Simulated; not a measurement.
Molecular dynamics, with input and output: CH5ClOSn (part 1 of 4)

The run: molecular dynamics of CH5ClOSn. Method and program: RKS BLYP-D4/def2-SVP.

It belongs to a series of runs on one base structure; here: dynamics from the highest image of the converged band. Figures and captions count atoms from 1; the log counts them from 0 in places.

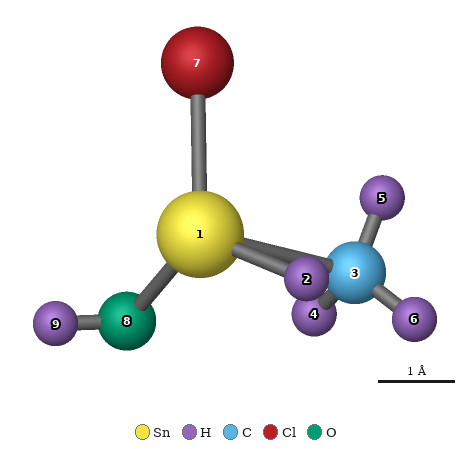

Fig. 1: The input geometry (ball-and-stick view, seen at a tilt; atoms are numbered from 1 in the order of the input). Sticks mark near contacts. Bond lengths as drawn: Cl–Sn 2.41 Å, C–H 1.10 to 1.11 Å, C–Sn 2.46 Å, H–O 0.98 Å, H–Sn 1.71 Å and O–Sn 2.03 Å.

Input file
```yaml
crystal:
  periodic: [false, false, false]
  atoms:
    - { symbol: Sn, position_ang: [-0.316464, 0.027459, 0.718106] }
    - { symbol: H, position_ang: [0.758893, 0.35448, 2.013383] }
    - { symbol: C, position_ang: [2.123465, 0.055607, 0.417256] }
    - { symbol: H, position_ang: [2.133155, -0.885727, -0.167461] }
    - { symbol: H, position_ang: [2.293988, 0.963392, -0.188111] }
    - { symbol: H, position_ang: [2.79794, -0.000748, 1.290366] }
    - { symbol: Cl, position_ang: [-0.649759, 1.709649, -0.973534] }
    - { symbol: O, position_ang: [-0.29221, -1.788907, -0.192096] }
    - { symbol: H, position_ang: [-1.210109, -2.133008, -0.213708] }
basis:
  gaussian: { orbitals: def2-SVP }
hamiltonian:
  xc: blyp
  dispersion: d4
md:
  timestep: 0.5
  n_steps: 200
  ensemble: nve
  temperature: 100.0
  initial_velocities: maxwell_boltzmann
  seed: 9728
```

Machine: 2 threads of Arm Neoverse N1, 24 GiB of memory available, shared host.

Launched with:
```bash
dft run input.yaml --threads 2 --pin off --max-ram 3072MiB --backend cpu --events-out ev --progress --plain --runs-dir out
```

The program's output
```
Engine: dft, aarch64-unknown-linux-gnu
Functional definition: BLYP
  parameter beta = 0.0042
  parameter a = 0.04918
  parameter b = 0.132
  parameter c = 0.2533
  parameter d = 0.349
  exchange = b88_x(beta = beta)
  correlation = lyp_c(a = a, b = b, c = c, d = d)
1077 factors; their error is unknown
mean field evaluation 1: about -21490.4302 eV, gradient 8.7e1 eV
mean field evaluation 2: about -21342.3275 eV, gradient 2.2e2 eV
mean field evaluation 4: about -21501.4036 eV, gradient 5.2e1 eV
mean field evaluation 8: about -21509.4380 eV, gradient 6.3e-1 eV
mean field evaluation 16: about -21509.4061 eV, gradient 9.2e-4 eV
mean field -21509.40612090 eV, -790.4560953438 hartree, gradient 2.2e-5 eV, S^2 0.000000; 1 other end points of the search recorded, 0 dependent functions left out
the calculation of the forces begins
reference -21509.40644977 eV, -790.4561074298 hartree; 29, 29 occupied and 68, 68 virtual orbitals, 1077 factors
md step     0: t =     0.00 fs  T =   100.0 K  F+E_penalty+E_count = -21509.82584896 eV  E_kin = 0.090482 eV  conserved = -21509.73536696 eV  (48 SCF iters)
these checks for a lower state are left out or cut short: starts, cluster_reference, orbital_swaps, neighbouring_geometries, increment
1077 factors; their error is unknown
mean field evaluation 32: about -21509.4040 eV, gradient 1.9e-5 eV
mean field -21509.40404489 eV, -790.4560190521 hartree, gradient 1.9e-5 eV, S^2 0.000000; 0 other end points of the search recorded, 0 dependent functions left out
the calculation of the forces begins
reference -21509.40437376 eV, -790.4560311378 hartree; 29, 29 occupied and 68, 68 virtual orbitals, 1077 factors
md step     1: t =     0.50 fs  T =    97.9 K  F+E_penalty+E_count = -21509.82393224 eV  E_kin = 0.088594 eV  conserved = -21509.73533785 eV  (32 SCF iters)
[... from here on the SCF iterations and repeated set-up lines of each step are left out, up to the last step ...]
md step     2: t =     1.00 fs  T =    92.4 K  F+E_penalty+E_count = -21509.81885809 eV  E_kin = 0.083603 eV  conserved = -21509.73525558 eV  (31 SCF iters)
md step     3: t =     1.50 fs  T =    84.9 K  F+E_penalty+E_count = -21509.81192265 eV  E_kin = 0.076775 eV  conserved = -21509.73514796 eV  (32 SCF iters)
md step     4: t =     2.00 fs  T =    77.1 K  F+E_penalty+E_count = -21509.80481755 eV  E_kin = 0.069767 eV  conserved = -21509.73505058 eV  (32 SCF iters)
md step     5: t =     2.50 fs  T =    70.8 K  F+E_penalty+E_count = -21509.79907567 eV  E_kin = 0.064082 eV  conserved = -21509.73499381 eV  (32 SCF iters)
md step     6: t =     3.00 fs  T =    67.0 K  F+E_penalty+E_count = -21509.79559246 eV  E_kin = 0.060599 eV  conserved = -21509.73499303 eV  (32 SCF iters)
md step     7: t =     3.50 fs  T =    65.6 K  F+E_penalty+E_count = -21509.79438480 eV  E_kin = 0.059341 eV  conserved = -21509.73504354 eV  (31 SCF iters)
md step     8: t =     4.00 fs  T =    65.8 K  F+E_penalty+E_count = -21509.79466381 eV  E_kin = 0.059541 eV  conserved = -21509.73512316 eV  (32 SCF iters)
md step     9: t =     4.50 fs  T =    66.3 K  F+E_penalty+E_count = -21509.79517971 eV  E_kin = 0.059979 eV  conserved = -21509.73520115 eV  (32 SCF iters)
md step    10: t =     5.00 fs  T =    65.7 K  F+E_penalty+E_count = -21509.79470230 eV  E_kin = 0.059453 eV  conserved = -21509.73524937 eV  (32 SCF iters)
md step    11: t =     5.50 fs  T =    63.2 K  F+E_penalty+E_count = -21509.79246379 eV  E_kin = 0.057212 eV  conserved = -21509.73525136 eV  (32 SCF iters)
md step    12: t =     6.00 fs  T =    58.8 K  F+E_penalty+E_count = -21509.78841907 eV  E_kin = 0.053212 eV  conserved = -21509.73520715 eV  (32 SCF iters)
md step    13: t =     6.50 fs  T =    53.2 K  F+E_penalty+E_count = -21509.78324883 eV  E_kin = 0.048117 eV  conserved = -21509.73513217 eV  (32 SCF iters)
md step    14: t =     7.00 fs  T =    47.6 K  F+E_penalty+E_count = -21509.77811783 eV  E_kin = 0.043066 eV  conserved = -21509.73505202 eV  (32 SCF iters)
md step    15: t =     7.50 fs  T =    43.4 K  F+E_penalty+E_count = -21509.77427483 eV  E_kin = 0.039281 eV  conserved = -21509.73499366 eV  (32 SCF iters)
md step    16: t =     8.00 fs  T =    41.6 K  F+E_penalty+E_count = -21509.77262903 eV  E_kin = 0.037652 eV  conserved = -21509.73497668 eV  (32 SCF iters)
md step    17: t =     8.50 fs  T =    42.5 K  F+E_penalty+E_count = -21509.77344374 eV  E_kin = 0.038437 eV  conserved = -21509.73500663 eV  (31 SCF iters)
md step    18: t =     9.00 fs  T =    45.5 K  F+E_penalty+E_count = -21509.77624973 eV  E_kin = 0.041176 eV  conserved = -21509.73507323 eV  (32 SCF iters)
md step    19: t =     9.50 fs  T =    49.6 K  F+E_penalty+E_count = -21509.78000573 eV  E_kin = 0.044852 eV  conserved = -21509.73515412 eV  (32 SCF iters)
md step    20: t =    10.00 fs  T =    53.3 K  F+E_penalty+E_count = -21509.78344737 eV  E_kin = 0.048225 eV  conserved = -21509.73522268 eV  (32 SCF iters)
md step    21: t =    10.50 fs  T =    55.5 K  F+E_penalty+E_count = -21509.78550308 eV  E_kin = 0.050246 eV  conserved = -21509.73525683 eV  (32 SCF iters)
md step    22: t =    11.00 fs  T =    55.7 K  F+E_penalty+E_count = -21509.78563943 eV  E_kin = 0.050394 eV  conserved = -21509.73524581 eV  (32 SCF iters)
md step    23: t =    11.50 fs  T =    54.0 K  F+E_penalty+E_count = -21509.78402975 eV  E_kin = 0.048837 eV  conserved = -21509.73519311 eV  (32 SCF iters)
md step    24: t =    12.00 fs  T =    51.3 K  F+E_penalty+E_count = -21509.78149893 eV  E_kin = 0.046384 eV  conserved = -21509.73511521 eV  (32 SCF iters)
md step    25: t =    12.50 fs  T =    48.9 K  F+E_penalty+E_count = -21509.77926533 eV  E_kin = 0.044229 eV  conserved = -21509.73503626 eV  (32 SCF iters)
md step    26: t =    13.00 fs  T =    48.2 K  F+E_penalty+E_count = -21509.77856357 eV  E_kin = 0.043584 eV  conserved = -21509.73498003 eV  (32 SCF iters)
md step    27: t =    13.50 fs  T =    50.1 K  F+E_penalty+E_count = -21509.78027480 eV  E_kin = 0.045313 eV  conserved = -21509.73496151 eV  (28 SCF iters)
md step    28: t =    14.00 fs  T =    54.9 K  F+E_penalty+E_count = -21509.78469375 eV  E_kin = 0.049712 eV  conserved = -21509.73498162 eV  (32 SCF iters)
md step    29: t =    14.50 fs  T =    62.4 K  F+E_penalty+E_count = -21509.79151281 eV  E_kin = 0.056485 eV  conserved = -21509.73502759 eV  (51 SCF iters)
md step    30: t =    15.00 fs  T =    71.8 K  F+E_penalty+E_count = -21509.80001868 eV  E_kin = 0.064940 eV  conserved = -21509.73507835 eV  (33 SCF iters)
md step    31: t =    15.50 fs  T =    82.1 K  F+E_penalty+E_count = -21509.80941963 eV  E_kin = 0.074308 eV  conserved = -21509.73511194 eV  (33 SCF iters)
md step    32: t =    16.00 fs  T =    92.9 K  F+E_penalty+E_count = -21509.81919029 eV  E_kin = 0.084079 eV  conserved = -21509.73511132 eV  (33 SCF iters)
md step    33: t =    16.50 fs  T =   104.2 K  F+E_penalty+E_count = -21509.82934061 eV  E_kin = 0.094273 eV  conserved = -21509.73506776 eV  (33 SCF iters)
md step    34: t =    17.00 fs  T =   116.7 K  F+E_penalty+E_count = -21509.84055410 eV  E_kin = 0.105572 eV  conserved = -21509.73498202 eV  (32 SCF iters)
md step    35: t =    17.50 fs  T =   131.9 K  F+E_penalty+E_count = -21509.85417383 eV  E_kin = 0.119310 eV  conserved = -21509.73486427 eV  (32 SCF iters)
md step    36: t =    18.00 fs  T =   151.8 K  F+E_penalty+E_count = -21509.87203886 eV  E_kin = 0.137307 eV  conserved = -21509.73473140 eV  (31 SCF iters, 3 dispersion substeps)
md step    37: t =    18.50 fs  T =   178.6 K  F+E_penalty+E_count = -21509.89621321 eV  E_kin = 0.161611 eV  conserved = -21509.73460214 eV  (31 SCF iters, 3 dispersion substeps)
md step    38: t =    19.00 fs  T =   214.6 K  F+E_penalty+E_count = -21509.92869727 eV  E_kin = 0.194210 eV  conserved = -21509.73448776 eV  (32 SCF iters, 3 dispersion substeps)
md step    39: t =    19.50 fs  T =   261.8 K  F+E_penalty+E_count = -21509.97125188 eV  E_kin = 0.236867 eV  conserved = -21509.73438528 eV  (32 SCF iters, 3 dispersion substeps)
md step    40: t =    20.00 fs  T =   321.8 K  F+E_penalty+E_count = -21510.02544249 eV  E_kin = 0.291168 eV  conserved = -21509.73427495 eV  (32 SCF iters, 3 dispersion substeps)
md step    41: t =    20.50 fs  T =   396.6 K  F+E_penalty+E_count = -21510.09293672 eV  E_kin = 0.358812 eV  conserved = -21509.73412478 eV  (32 SCF iters, 3 dispersion substeps)
md step    42: t =    21.00 fs  T =   488.6 K  F+E_penalty+E_count = -21510.17598909 eV  E_kin = 0.442089 eV  conserved = -21509.73390009 eV  (31 SCF iters, 3 dispersion substeps)
md step    43: t =    21.50 fs  T =   601.7 K  F+E_penalty+E_count = -21510.27798956 eV  E_kin = 0.544412 eV  conserved = -21509.73357709 eV  (32 SCF iters, 3 dispersion substeps)
md step    44: t =    22.00 fs  T =   741.4 K  F+E_penalty+E_count = -21510.40397478 eV  E_kin = 0.670817 eV  conserved = -21509.73315826 eV  (31 SCF iters, 3 dispersion substeps)
md step    45: t =    22.50 fs  T =   915.4 K  F+E_penalty+E_count = -21510.56097234 eV  E_kin = 0.828258 eV  conserved = -21509.73271401 eV  (31 SCF iters, 3 dispersion substeps)
md step    46: t =    23.00 fs  T =  1132.4 K  F+E_penalty+E_count = -21510.75705116 eV  E_kin = 1.024577 eV  conserved = -21509.73247399 eV  (31 SCF iters, 3 dispersion substeps)
md step    47: t =    23.50 fs  T =  1397.3 K  F+E_penalty+E_count = -21510.99726290 eV  E_kin = 1.264328 eV  conserved = -21509.73293522 eV  (32 SCF iters, 3 dispersion substeps)
md step    48: t =    24.00 fs  T =  1704.0 K  F+E_penalty+E_count = -21511.27681096 eV  E_kin = 1.541799 eV  conserved = -21509.73501161 eV  (32 SCF iters, 3 dispersion substeps)
md step    49: t =    24.50 fs  T =  2021.3 K  F+E_penalty+E_count = -21511.56912663 eV  E_kin = 1.828957 eV  conserved = -21509.74016981 eV  (31 SCF iters, 3 dispersion substeps)
md step    50: t =    25.00 fs  T =  2272.8 K  F+E_penalty+E_count = -21511.80654488 eV  E_kin = 2.056464 eV  conserved = -21509.75008089 eV  (31 SCF iters, 3 dispersion substeps)
md step    51: t =    25.50 fs  T =  2319.0 K  F+E_penalty+E_count = -21511.86240619 eV  E_kin = 2.098233 eV  conserved = -21509.76417299 eV  (30 SCF iters, 3 dispersion substeps)
md step    52: t =    26.00 fs  T =  1994.0 K  F+E_penalty+E_count = -21511.57649630 eV  E_kin = 1.804222 eV  conserved = -21509.77227455 eV  (30 SCF iters, 3 dispersion substeps)
md step    53: t =    26.50 fs  T =  1295.8 K  F+E_penalty+E_count = -21510.92347721 eV  E_kin = 1.172429 eV  conserved = -21509.75104797 eV  (30 SCF iters, 3 dispersion substeps)
md step    54: t =    27.00 fs  T =   662.8 K  F+E_penalty+E_count = -21510.30620338 eV  E_kin = 0.599685 eV  conserved = -21509.70651841 eV  (30 SCF iters, 3 dispersion substeps)
md step    55: t =    27.50 fs  T =   723.6 K  F+E_penalty+E_count = -21510.36349011 eV  E_kin = 0.654720 eV  conserved = -21509.70877043 eV  (31 SCF iters, 3 dispersion substeps)
md step    56: t =    28.00 fs  T =  1450.7 K  F+E_penalty+E_count = -21511.06582491 eV  E_kin = 1.312646 eV  conserved = -21509.75317923 eV  (31 SCF iters, 3 dispersion substeps)
md step    57: t =    28.50 fs  T =  2208.1 K  F+E_penalty+E_count = -21511.76956662 eV  E_kin = 1.997959 eV  conserved = -21509.77160798 eV  (30 SCF iters, 3 dispersion substeps)
md step    58: t =    29.00 fs  T =  2592.9 K  F+E_penalty+E_count = -21512.10891412 eV  E_kin = 2.346095 eV  conserved = -21509.76281934 eV  (30 SCF iters, 3 dispersion substeps)
md step    59: t =    29.50 fs  T =  2624.3 K  F+E_penalty+E_count = -21512.12413734 eV  E_kin = 2.374541 eV  conserved = -21509.74959640 eV  (29 SCF iters, 3 dispersion substeps)
md step    60: t =    30.00 fs  T =  2461.5 K  F+E_penalty+E_count = -21511.96806538 eV  E_kin = 2.227208 eV  conserved = -21509.74085736 eV  (30 SCF iters, 3 dispersion substeps)
md step    61: t =    30.50 fs  T =  2230.1 K  F+E_penalty+E_count = -21511.75445713 eV  E_kin = 2.017861 eV  conserved = -21509.73659625 eV  (31 SCF iters, 3 dispersion substeps)
md step    62: t =    31.00 fs  T =  1996.3 K  F+E_penalty+E_count = -21511.54130500 eV  E_kin = 1.806320 eV  conserved = -21509.73498545 eV  (30 SCF iters, 3 dispersion substeps)
md step    63: t =    31.50 fs  T =  1787.8 K  F+E_penalty+E_count = -21511.35220550 eV  E_kin = 1.617598 eV  conserved = -21509.73460729 eV  (31 SCF iters, 3 dispersion substeps)
md step    64: t =    32.00 fs  T =  1614.2 K  F+E_penalty+E_count = -21511.19531591 eV  E_kin = 1.460572 eV  conserved = -21509.73474436 eV  (31 SCF iters, 3 dispersion substeps)
md step    65: t =    32.50 fs  T =  1470.7 K  F+E_penalty+E_count = -21511.06557380 eV  E_kin = 1.330730 eV  conserved = -21509.73484406 eV  (31 SCF iters, 3 dispersion substeps)
md step    66: t =    33.00 fs  T =  1349.2 K  F+E_penalty+E_count = -21510.95549944 eV  E_kin = 1.220798 eV  conserved = -21509.73470184 eV  (31 SCF iters, 3 dispersion substeps)
md step    67: t =    33.50 fs  T =  1251.0 K  F+E_penalty+E_count = -21510.86637319 eV  E_kin = 1.131953 eV  conserved = -21509.73441991 eV  (30 SCF iters, 3 dispersion substeps)
md step    68: t =    34.00 fs  T =  1181.7 K  F+E_penalty+E_count = -21510.80328107 eV  E_kin = 1.069201 eV  conserved = -21509.73408002 eV  (31 SCF iters, 3 dispersion substeps)
md step    69: t =    34.50 fs  T =  1147.1 K  F+E_penalty+E_count = -21510.77165084 eV  E_kin = 1.037881 eV  conserved = -21509.73377008 eV  (31 SCF iters, 3 dispersion substeps)
md step    70: t =    35.00 fs  T =  1152.2 K  F+E_penalty+E_count = -21510.77615403 eV  E_kin = 1.042571 eV  conserved = -21509.73358292 eV  (31 SCF iters, 3 dispersion substeps)
md step    71: t =    35.50 fs  T =  1200.4 K  F+E_penalty+E_count = -21510.81969472 eV  E_kin = 1.086121 eV  conserved = -21509.73357344 eV  (30 SCF iters, 3 dispersion substeps)
md step    72: t =    36.00 fs  T =  1291.9 K  F+E_penalty+E_count = -21510.90265623 eV  E_kin = 1.168930 eV  conserved = -21509.73372602 eV  (31 SCF iters, 3 dispersion substeps)
md step    73: t =    36.50 fs  T =  1424.7 K  F+E_penalty+E_count = -21511.02304237 eV  E_kin = 1.289077 eV  conserved = -21509.73396572 eV  (32 SCF iters, 3 dispersion substeps)
md step    74: t =    37.00 fs  T =  1595.0 K  F+E_penalty+E_count = -21511.17744215 eV  E_kin = 1.443228 eV  conserved = -21509.73421380 eV  (31 SCF iters, 3 dispersion substeps)
md step    75: t =    37.50 fs  T =  1798.4 K  F+E_penalty+E_count = -21511.36169983 eV  E_kin = 1.627228 eV  conserved = -21509.73447231 eV  (31 SCF iters, 3 dispersion substeps)
md step    76: t =    38.00 fs  T =  2026.4 K  F+E_penalty+E_count = -21511.56839724 eV  E_kin = 1.833487 eV  conserved = -21509.73490993 eV  (31 SCF iters, 3 dispersion substeps)
md step    77: t =    38.50 fs  T =  2268.5 K  F+E_penalty+E_count = -21511.78774420 eV  E_kin = 2.052566 eV  conserved = -21509.73517793 eV  (31 SCF iters, 3 dispersion substeps)
md step    78: t =    39.00 fs  T =  2539.9 K  F+E_penalty+E_count = -21512.03470446 eV  E_kin = 2.298127 eV  conserved = -21509.73657733 eV  (30 SCF iters, 3 dispersion substeps)
md step    79: t =    39.50 fs  T =  2820.4 K  F+E_penalty+E_count = -21512.29232649 eV  E_kin = 2.551961 eV  conserved = -21509.74036564 eV  (31 SCF iters, 3 dispersion substeps)
md step    80: t =    40.00 fs  T =  3045.0 K  F+E_penalty+E_count = -21512.50317837 eV  E_kin = 2.755135 eV  conserved = -21509.74804319 eV  (30 SCF iters, 3 dispersion substeps)
md step    81: t =    40.50 fs  T =  3102.1 K  F+E_penalty+E_count = -21512.56672350 eV  E_kin = 2.806877 eV  conserved = -21509.75984638 eV  (30 SCF iters, 5 dispersion substeps)
md step    82: t =    41.00 fs  T =  2848.9 K  F+E_penalty+E_count = -21512.34592189 eV  E_kin = 2.577740 eV  conserved = -21509.76818160 eV  (31 SCF iters, 5 dispersion substeps)
md step    83: t =    41.50 fs  T =  2257.3 K  F+E_penalty+E_count = -21511.79515671 eV  E_kin = 2.042437 eV  conserved = -21509.75271983 eV  (30 SCF iters, 5 dispersion substeps)
md step    84: t =    42.00 fs  T =  1670.0 K  F+E_penalty+E_count = -21511.22327292 eV  E_kin = 1.511090 eV  conserved = -21509.71218335 eV  (29 SCF iters, 5 dispersion substeps)
md step    85: t =    42.50 fs  T =  1665.4 K  F+E_penalty+E_count = -21511.21368633 eV  E_kin = 1.506930 eV  conserved = -21509.70675589 eV  (31 SCF iters, 5 dispersion substeps)
md step    86: t =    43.00 fs  T =  2307.2 K  F+E_penalty+E_count = -21511.83563618 eV  E_kin = 2.087576 eV  conserved = -21509.74806048 eV  (31 SCF iters, 5 dispersion substeps)
md step    87: t =    43.50 fs  T =  3026.0 K  F+E_penalty+E_count = -21512.50948861 eV  E_kin = 2.737986 eV  conserved = -21509.77150237 eV  (30 SCF iters, 5 dispersion substeps)
md step    88: t =    44.00 fs  T =  3379.1 K  F+E_penalty+E_count = -21512.82329950 eV  E_kin = 3.057452 eV  conserved = -21509.76584793 eV  (30 SCF iters, 5 dispersion substeps)
md step    89: t =    44.50 fs  T =  3343.4 K  F+E_penalty+E_count = -21512.77759376 eV  E_kin = 3.025131 eV  conserved = -21509.75246235 eV  (29 SCF iters, 5 dispersion substeps)
md step    90: t =    45.00 fs  T =  3078.1 K  F+E_penalty+E_count = -21512.52740311 eV  E_kin = 2.785169 eV  conserved = -21509.74223435 eV  (30 SCF iters, 5 dispersion substeps)
md step    91: t =    45.50 fs  T =  2735.0 K  F+E_penalty+E_count = -21512.21127956 eV  E_kin = 2.474727 eV  conserved = -21509.73655256 eV  (31 SCF iters, 5 dispersion substeps)
md step    92: t =    46.00 fs  T =  2413.2 K  F+E_penalty+E_count = -21511.91778126 eV  E_kin = 2.183480 eV  conserved = -21509.73430084 eV  (31 SCF iters, 5 dispersion substeps)
md step    93: t =    46.50 fs  T =  2130.1 K  F+E_penalty+E_count = -21511.66087966 eV  E_kin = 1.927340 eV  conserved = -21509.73353932 eV  (31 SCF iters, 5 dispersion substeps)
md step    94: t =    47.00 fs  T =  1890.0 K  F+E_penalty+E_count = -21511.44392356 eV  E_kin = 1.710133 eV  conserved = -21509.73379047 eV  (31 SCF iters, 5 dispersion substeps)
md step    95: t =    47.50 fs  T =  1699.0 K  F+E_penalty+E_count = -21511.27156733 eV  E_kin = 1.537316 eV  conserved = -21509.73425110 eV  (31 SCF iters, 5 dispersion substeps)
md step    96: t =    48.00 fs  T =  1550.5 K  F+E_penalty+E_count = -21511.13746538 eV  E_kin = 1.402938 eV  conserved = -21509.73452772 eV  (31 SCF iters, 5 dispersion substeps)
md step    97: t =    48.50 fs  T =  1439.3 K  F+E_penalty+E_count = -21511.03681924 eV  E_kin = 1.302285 eV  conserved = -21509.73453474 eV  (31 SCF iters, 3 dispersion substeps)
md step    98: t =    49.00 fs  T =  1364.6 K  F+E_penalty+E_count = -21510.96903218 eV  E_kin = 1.234717 eV  conserved = -21509.73431549 eV  (31 SCF iters, 3 dispersion substeps)
md step    99: t =    49.50 fs  T =  1329.9 K  F+E_penalty+E_count = -21510.93725709 eV  E_kin = 1.203315 eV  conserved = -21509.73394200 eV  (31 SCF iters, 3 dispersion substeps)
md step   100: t =    50.00 fs  T =  1341.5 K  F+E_penalty+E_count = -21510.94726941 eV  E_kin = 1.213781 eV  conserved = -21509.73348800 eV  (32 SCF iters, 3 dispersion substeps)
md step   101: t =    50.50 fs  T =  1407.1 K  F+E_penalty+E_count = -21511.00621027 eV  E_kin = 1.273165 eV  conserved = -21509.73304484 eV  (32 SCF iters, 3 dispersion substeps)
```

Timing: the BLYP-D4/def2-SVP dynamics run behind this (9 atoms in its input) took 9.2 min of wall time on 2 threads of Arm Neoverse N1. The machine was shared, and the program was a development build.
